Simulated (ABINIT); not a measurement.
Consider Li3TeBr, space group Pm-3m.

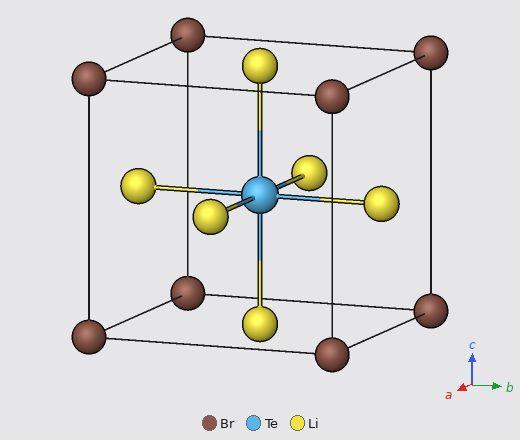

The structure (bromine brown, tellurium blue, lithium yellow). Some periodic images of atoms are drawn too.

```cif
data_structure
_symmetry_space_group_name_H-M 'P 1'
_symmetry_Int_Tables_number 1
_cell_length_a 5.1563
_cell_length_b 5.1563
_cell_length_c 5.1563
_cell_angle_alpha 90.000
_cell_angle_beta 90.000
_cell_angle_gamma 90.000
_cell_volume 137.10
loop_
_atom_site_label
_atom_site_type_symbol
_atom_site_fract_x
_atom_site_fract_y
_atom_site_fract_z
_atom_site_occupancy
Br1 Br 0.00000 0.00000 0.00000 1
Te2 Te 0.50000 0.50000 0.50000 1
Li3 Li 0.50000 0.50000 0.00000 1
Li4 Li 0.50000 0.00000 0.50000 1
Li5 Li 0.00000 0.50000 0.50000 1
```

Method: DFT PBEsol, scalar-relativistic, plane waves, PseudoDojo norm-conserving pseudopotentials (ABINIT 10.8.3). Run with cutoff 34 Ha, 4×4×4 k-mesh, nonlocal form spherical harmonics, fixed occupations, q point (0, 0, 0), field response on, tolvrs 1.00e-10.

The structure was built from a prototype and need not be the compound's stable phase.

What does the calculation give for the Born charge (rows field, columns displacement), before the sum rule?

Neutrality makes the Born charges add up to zero. Symmetry leaves 3 kinds of site among the 5 atoms, and equivalent atoms share their principal values. Mean Born charge (rows field, columns displacement), before the sum rule: Br1 -1.62, Te2 -1.52, Li3 1.05 e.

Born charge (rows field, columns displacement), before the sum rule (e), principal values of the symmetric part by kind of site:

```csv
atom,atoms with these values,low,middle,high,mean
Br1,1,-1.62,-1.62,-1.62,-1.62
Te2,1,-1.52,-1.52,-1.52,-1.52
Li3,3,0.91,0.91,1.33,1.05
```

In full for Li3:

```
0.91 0.00 0.00
0.00 0.91 0.00
0.00 0.00 1.33
```

Wall times in the study that this comes from, which may hold more runs than are used here (ABINIT, PBEsol, Li3TeBr, 5 atoms, k-mesh 4×4×4, cutoff 34 Ha), all on 4 MPI ranks of Arm Neoverse V1, shared host:

| run | wall time |
| --- | --- |
| single point | 12 s |
| zone-centre linear response | 3.4 min |

Each time is that of one step. Some steps read the files of earlier runs, which need not all be listed here.

[Host names and launcher messages were left out of these logs when they were recorded.]

[Logs are printed without paths, hosts, clocks, repeated set-up lines and the standing remarks that a program may print on its own settings, such as how far it seeks lower states.]

[Hosts, paths, dates, database ids (printed as entryN), source tags and the programs' standing remarks are cut or masked in the printed files.]
